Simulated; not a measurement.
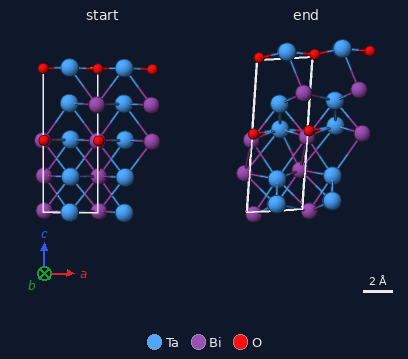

The structure of crystalline Ta₂Bi₂O (a generated structure, set up in P1) (coarse preliminary run) before (left) and after (right) a relaxation, at one scale.

Style: ball-and-stick. Shown: the cell of the calculation, repeated 2 × 1 × 1 with one cell outlined, along the b axis.

All numbers below come from DFT PBE, scalar-relativistic, plane waves, PAW. Settings: plane-wave cutoff 420 eV; k-point mesh 6 × 4 × 2; occupations gaussian; smearing width 0.2 eV; no spin polarisation; cell and atoms relaxed; force threshold 0.025 eV/Å; at most 60 steps.

Question: Describe what moved and what it gained.

Answer: The run was cut off at its time limit before the relaxation converged, so the last structure is only a point on the way. The largest move relative to the cell is that of a Ta atom, 0.57 Å along [−1 1 −3]. By element the largest moves are Ta 0.57 Å, Bi 0.48 Å, O 0.27 Å. The drawn cell changes as follows: a 3.814 → 3.875 Å (+1.6 %), b 5.201 → 5.134 Å (−1.3 %), c 10.109 → 10.657 Å (+5.4 %), α 89.3° → 90.1°, β 90.5° → 82.7°, γ 88.7° → 89.9°; the volume changes by +4.9 %. Among the contacts that change: Bi–Ta 3.200 → 4.131 Å, Bi–Ta 3.296 → 4.218 Å, Bi–Ta 3.137 → 3.956 Å, Ta–Ta 3.555 → 2.916 Å. New near contacts form: Ta–Ta (3.56 → 2.92 Å). Among the angles between lasting bonds that change: Ta–O–Ta 174.7° → 162.9°, Ta–O–Ta 174.7° → 164.0°. The space group stays P1 (No. 1). The energy falls by 197 meV per atom in 6 geometry steps. Largest force component: 1.8 eV/Å at the start, 0.79 eV/Å at the end. The pressure goes from 5.16 to 0.92 GPa.

The PBE cell relaxation behind this (10 atoms in its input) was stopped at its time limit after 9.6 min of wall time on one thread of AMD EPYC (Zen 3), with a peak memory of 0.63 GiB. Command: `dft run input.yaml --threads 1 --pin off --max-ram 2560MiB --backend cpu --events-out ev --progress --plain --runs-dir out`. The host was shared with other jobs. The program was a development build.
